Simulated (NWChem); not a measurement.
SnS: single-point calculation (part 1 of 3)

The run: single-point calculation of SnS, SMILES [S][Sn]. Method and program: CASSCF/cc-pVDZ/cc-pVDZ-PP, RHF, core potentials cc-pVDZ-PP (NWChem 7.3.0).

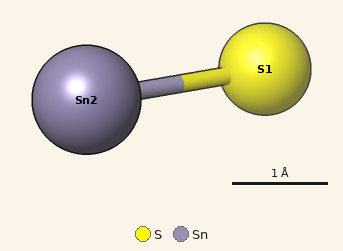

The structure as given in the input (ball-and-stick view, seen at a tilt; atoms are numbered from 1 in the order of the input). Sticks mark near contacts.

### The input
```
start ssn
title "SnS"
memory stack 880 mb heap 220 mb global 1100 mb

geometry noautosym nocenter
 zmatrix
   S
   Sn 1 2.209026
 end
end

basis spherical bse
 * library cc-pVDZ except Sn
 Sn library cc-pVDZ-PP
end

ecp bse
 Sn library cc-pVDZ-PP
end

scf
 thresh 1e-07
 maxiter 60
end

mcscf
 active 2
 actelec 2
 multiplicity 1
 maxiter 50
end

task mcscf energy
```

Run on 1 thread of Intel Xeon @ 2.50GHz (Skylake/Cascade Lake), 64 GiB of memory available, shared host.

Run as:
```bash
nwchem ssn.nw > ssn.out
```

### Output
```
Northwest Computational Chemistry Package (NWChem) 7.3.0
             --------------------------------------------------------

           Job information
           ---------------

    nwchem branch   = 7.3.0
    use scalapack   = T
    input           = ssn.nw
    prefix          = ssn.
    data base       = ./ssn.db
    status          = startup
    nproc           =        1

           Memory information
           ------------------

    heap     =     28835834 doubles =      220.0 Mbytes
    stack    =    115343359 doubles =      880.0 Mbytes
    global   =    144179200 doubles =     1100.0 Mbytes (distinct from heap & stack)
    total    =    288358393 doubles =     2200.0 Mbytes
    verify   = yes
    hardfail = no

           Directory information
           ---------------------

  0 permanent = .
  0 scratch   = .

                                NWChem Input Module
                                -------------------

                                        SnS
                                        ---

 Scaling coordinates for geometry "geometry" by  1.889725989
 (inverse scale =  0.529177249)

                             Geometry "geometry" -> ""
                             -------------------------

 Output coordinates in angstroms (scale by  1.889725989 to convert to a.u.)

  No.       Tag          Charge          X              Y              Z
 ---- ---------------- ---------- -------------- -------------- --------------
    1 S                   16.0000     0.00000000     0.00000000     0.00000000
    2 Sn                  50.0000     0.00000000     0.00000000     2.20902600

      Atomic Mass
      -----------

      S                 31.972070
      Sn               117.901800

 Effective nuclear repulsion energy (a.u.)     191.6418363567

            Nuclear Dipole moment (a.u.)
            ----------------------------
        X                 Y               Z
 ---------------- ---------------- ----------------
     0.0000000000     0.0000000000   208.7226920824

                                Z-matrix (user)
                                --------

 Units are Angstrom for bonds and degrees for angles

      Type          Name      I     J     K     L     M      Value
      ----------- --------  ----- ----- ----- ----- ----- ----------
    1 Stretch                  2     1                       2.20903

            XYZ format geometry
            -------------------
     2
 geometry
 S                     0.00000000     0.00000000     0.00000000
 Sn                    0.00000000     0.00000000     2.20902600

 ==============================================================================
                                internuclear distances
 ------------------------------------------------------------------------------
       center one      |      center two      | atomic units |  angstroms
 ------------------------------------------------------------------------------
    2 Sn               |   1 S                |     4.17445  |     2.20903
 ------------------------------------------------------------------------------
                         number of included internuclear distances:          1
 ==============================================================================

 Summary of "ao basis" -> "" (spherical)
 ------------------------------------------------------------------------------
       Tag                 Description            Shells   Functions and Types
 ---------------- ------------------------------  ------  ---------------------
 Sn                        cc-pVDZ-PP                9       23   4s3p2d
 *                          cc-pVDZ                all atoms except Sn

 **** WARNING Zero Coefficient **** on atom "              Sn"
 angular momentum value:-1  standard basis set name: "cc-pVDZ-PP"
 input line that generated warning:
  1793: 2       1.0000000              0.0000000

 Local ECP potential is zero and ignored

                 ECP       "ecp basis" -> "" (cartesian)
                -----
  [basis functions not shown]

                      Basis "ao basis" -> "ao basis" (spherical)
                      -----
  [basis functions not shown]

 Summary of "ao basis" -> "ao basis" (spherical)
 ------------------------------------------------------------------------------
       Tag                 Description            Shells   Functions and Types
 ---------------- ------------------------------  ------  ---------------------
 Sn                        cc-pVDZ-PP                9       23   4s3p2d
 S                          cc-pVDZ                  8       18   4s3p1d

                            NWChem Direct MCSCF Module
                            --------------------------

                                        SnS

     -----------------------------------
       Basis functions:             41
       Inactive shells:             18
       Active shells:                2
       Active electrons:             2
       Symmetry:                    a
       Multiplicity:                 1
       Orbital rotations:          456
     -----------------------------------

     -----------------------------------
       E2 extrapolation:             F
       Conjugacy:                    T
       Micro CI relax:               T
       Canonical orbitals:           T
       Maximum iterations:          50
       Converge threshold:    1.00E-04
       Conjugacy resets:            20
       Initial levelshift:        0.10
     -----------------------------------

      Superposition of Atomic Density Guess
      -------------------------------------

 Sum of atomic energies:        -646.56889093

      Non-variational initial energy
      ------------------------------

 Total energy =    -610.870981
 1-e energy   =   -1093.708044
 2-e energy   =     398.514656
 HOMO         =      -0.278083
 LUMO         =      -0.042908

   input molecular orbitals = atomic
  output molecular orbtials = ./ssn.movecs

       No. of determinants:             4

  Starting Orbital Energies
   -92.024204    -9.029528    -6.705257    -6.702165    -6.702165    -5.868170
    -4.056459    -4.048353    -4.048353    -1.339370    -1.317579    -1.317579
    -1.311131    -1.311131    -1.009500    -0.550560    -0.337840    -0.337840
    -0.278083    -0.042908    -0.042908     0.094883     0.300255     0.383181
     0.383181     0.392663     0.457857     0.457857     0.473339     0.473339
     0.518621     0.688374     0.688374     0.804569     0.804569     0.812298
     0.819769     0.939629     0.939629     1.278649    53.561719

  Orbital Symmetry Irreps
a    a    a    a    a    a    a    a    a    a    a    a    a    a    a
a    a    a    a    a    a    a    a    a    a    a    a    a    a    a
a    a    a    a    a    a    a    a    a    a    a

          %%%%% MacroIteration   1 %%%%%

          Number of sigma calls:        2
                       o<<<<< (aa):             0.00
                       o<<<<< (bb):             0.00
                       o<<<<< (ab):             0.00
                       o<<<<< (total)           0.00
                       o<<<<< (aa) ff           0.00
                       o<<<<< (aa) gop          0.00
                       o<<<<< (aa) dot          0.00
                       o<<<<< (ab) str          0.00
                       o<<<<< (ab) gath         0.00
                       o<<<<< (ab) dotab        0.00
                       o<<<<< (ab) scat         0.00
                       o<<<<< (ab) sync         0.00
                       o<<<<< Density           0.00
                       o<<<<< Density one       0.00
                       o<<<<< Density two       0.00
                       o<<<<< Density ab        0.00
                       o<<<<< Spin adapt        0.00
                       o<<<<< Symm adapt        0.00

                       o<<<<< (ab) max sync:      0.00

           >>>| Valence CI:             -0.977547483336
           >>>| MCSCF energy:         -610.849046695461
           >>>| Gradient norm:          0.766824689D+00
     --- Warning:    1 Hessian diagonals < 0.05 ---

                              ----- Line search ------

        step       energy         lsg     num-lsg   num-lsh   lsrat    time
      ------- ---------------- --------- --------- --------- ------- --------
       0.0000    -610.84904670 -1.62D-01  0.00D+00  0.00D+00 0.0D+00     10.6

          Number of sigma calls:        2
                       o<<<<< (aa):             0.00
                       o<<<<< (bb):             0.00
                       o<<<<< (ab):             0.00
                       o<<<<< (total)           0.00
                       o<<<<< (aa) ff           0.00
                       o<<<<< (aa) gop          0.00
                       o<<<<< (aa) dot          0.00
                       o<<<<< (ab) str          0.00
                       o<<<<< (ab) gath         0.00
                       o<<<<< (ab) dotab        0.00
                       o<<<<< (ab) scat         0.00
                       o<<<<< (ab) sync         0.00
                       o<<<<< Density           0.00
                       o<<<<< Density one       0.00
                       o<<<<< Density two       0.00
                       o<<<<< Density ab        0.00
                       o<<<<< Spin adapt        0.00
                       o<<<<< Symm adapt        0.00

                       o<<<<< (ab) max sync:      0.00
       1.0000    -610.91275092  5.65D-02  4.56D-02  2.19D-01 3.5D-01     11.6

          Number of sigma calls:        2
                       o<<<<< (aa):             0.00
                       o<<<<< (bb):             0.00
                       o<<<<< (ab):             0.00
                       o<<<<< (total)           0.00
                       o<<<<< (aa) ff           0.00
                       o<<<<< (aa) gop          0.00
                       o<<<<< (aa) dot          0.00
                       o<<<<< (ab) str          0.00
                       o<<<<< (ab) gath         0.00
                       o<<<<< (ab) dotab        0.00
                       o<<<<< (ab) scat         0.00
                       o<<<<< (ab) sync         0.00
                       o<<<<< Density           0.00
                       o<<<<< Density one       0.00
                       o<<<<< Density two       0.00
                       o<<<<< Density ab        0.00
                       o<<<<< Spin adapt        0.00
                       o<<<<< Symm adapt        0.00

                       o<<<<< (ab) max sync:      0.00
       0.7417    -610.91836701 -1.19D-02 -1.24D-02  2.65D-01 7.3D-02     12.7
     --- Orbitals canonicalized ---

          %%%%% MacroIteration   2 %%%%%

          Number of sigma calls:        2
                       o<<<<< (aa):             0.00
                       o<<<<< (bb):             0.00
                       o<<<<< (ab):             0.00
                       o<<<<< (total)           0.00
                       o<<<<< (aa) ff           0.00
                       o<<<<< (aa) gop          0.00
                       o<<<<< (aa) dot          0.00
                       o<<<<< (ab) str          0.00
                       o<<<<< (ab) gath         0.00
                       o<<<<< (ab) dotab        0.00
                       o<<<<< (ab) scat         0.00
                       o<<<<< (ab) sync         0.00
                       o<<<<< Density           0.00
                       o<<<<< Density one       0.00
                       o<<<<< Density two       0.00
                       o<<<<< Density ab        0.00
                       o<<<<< Spin adapt        0.00
                       o<<<<< Symm adapt        0.00

                       o<<<<< (ab) max sync:      0.00

           >>>| Valence CI:             -1.028038600028
           >>>| MCSCF energy:         -610.918367014757
           >>>| Gradient norm:          0.147641664D+00
     --- Warning:    8 Hessian diagonals < 0.05 ---
     --- Conjugacy reset ---

                              ----- Line search ------

        step       energy         lsg     num-lsg   num-lsh   lsrat    time
      ------- ---------------- --------- --------- --------- ------- --------
       0.0000    -610.91836701 -8.32D-03  0.00D+00  0.00D+00 0.0D+00     17.8

          Number of sigma calls:        2
                       o<<<<< (aa):             0.00
                       o<<<<< (bb):             0.00
                       o<<<<< (ab):             0.00
                       o<<<<< (total)           0.00
                       o<<<<< (aa) ff           0.00
                       o<<<<< (aa) gop          0.00
                       o<<<<< (aa) dot          0.00
                       o<<<<< (ab) str          0.00
                       o<<<<< (ab) gath         0.00
                       o<<<<< (ab) dotab        0.00
                       o<<<<< (ab) scat         0.00
                       o<<<<< (ab) sync         0.00
                       o<<<<< Density           0.00
                       o<<<<< Density one       0.00
                       o<<<<< Density two       0.00
                       o<<<<< Density ab        0.00
                       o<<<<< Spin adapt        0.00
                       o<<<<< Symm adapt        0.00

                       o<<<<< (ab) max sync:      0.00
       1.0000    -610.92338428 -1.62D-03 -1.67D-03  6.70D-03 1.9D-01     18.9

          Number of sigma calls:        2
                       o<<<<< (aa):             0.00
                       o<<<<< (bb):             0.00
                       o<<<<< (ab):             0.00
                       o<<<<< (total)           0.00
                       o<<<<< (aa) ff           0.00
                       o<<<<< (aa) gop          0.00
                       o<<<<< (aa) dot          0.00
                       o<<<<< (ab) str          0.00
                       o<<<<< (ab) gath         0.00
                       o<<<<< (ab) dotab        0.00
                       o<<<<< (ab) scat         0.00
                       o<<<<< (ab) sync         0.00
                       o<<<<< Density           0.00
                       o<<<<< Density one       0.00
                       o<<<<< Density two       0.00
                       o<<<<< Density ab        0.00
                       o<<<<< Spin adapt        0.00
                       o<<<<< Symm adapt        0.00

                       o<<<<< (ab) max sync:      0.00
       1.2412    -610.92356901  9.11D-05  8.80D-05  7.08D-03 1.1D-02     19.9

          %%%%% MacroIteration   3 %%%%%
```

Time and hardware: the NWChem run behind this (2 atoms in its input) took 65 s of wall time on one thread of Intel Xeon Platinum 8259CL (Skylake/Cascade Lake). The machine was shared with other jobs.
